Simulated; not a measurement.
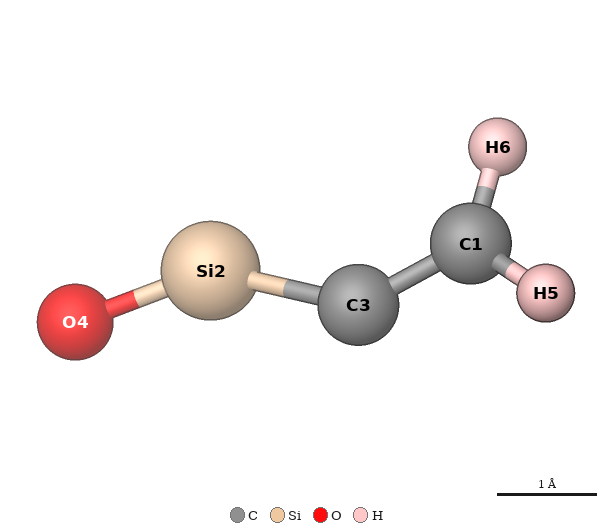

Orthographic view. Atoms fade into the background with distance from the viewer. The computed structure is the end point of a PBE0-D4/def2-TZVP optimisation. No frequency run is at hand to confirm it as a minimum.

Write a Z-matrix (Å, degrees) in the order of the atom numbers, with these reference atoms: 2 to 1; 3 to 1, 2; 4 to 2, 3, 1; 5 to 1, 3, 2; 6 to 1, 5, 3.

```
C  
Si   1   2.862
C    1   1.319   2    25.3
O    2   1.515   3   145.1   1  -179.9
H    1   1.092   3   118.0   2   180.0
H    1   1.086   5   115.5   3   180.0
```

The PBE0-D4/def2-TZVP run behind this (6 atoms in its input) needed 13 s (wall time) on 2 threads of Intel Xeon 6975P-C. The host was shared, and the program was a development build.
